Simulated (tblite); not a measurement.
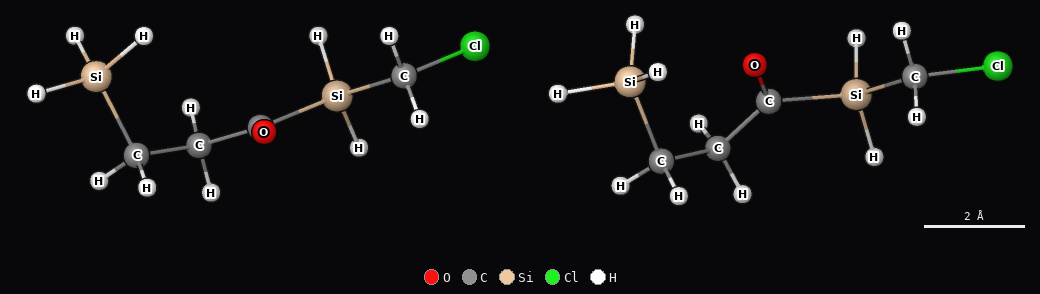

Two geometries of C4H11ClOSi2, drawn at one scale. One is the start of a relaxation, the other its converged end. A ball-and-stick model, seen from a free direction.

Level of theory: GFN2-xTB geometry optimisation, gas phase (tblite). 

### Which of the two is the end point?

The right one is the relaxed one. The largest move after the best rigid fit is that of the O atom, 1.60 Å. Largest moves by element: O 1.60 Å, H 1.07 Å, C 0.68 Å, Cl 0.51 Å, Si 0.39 Å. Near-neighbour distances that change, for instance: O–Si 3.587 → 2.546 Å, C–Si 1.842 → 1.907 Å, H–Si 1.500 → 1.462 Å, C–Si 1.896 → 1.928 Å. Bond angles that change, for instance: H–Si–H 107.6° → 115.7°, C–Si–H 109.7° → 104.0°, C–Si–C 110.5° → 105.2°. Among other motions, groups turn about C–Si by about 35°, C–Si by about 35°, C–C by about 35°. The energy falls by 23.3 kJ/mol in 159 geometry steps. The run took 2.6 s on 1 thread of Arm Neoverse N1, on a shared host.
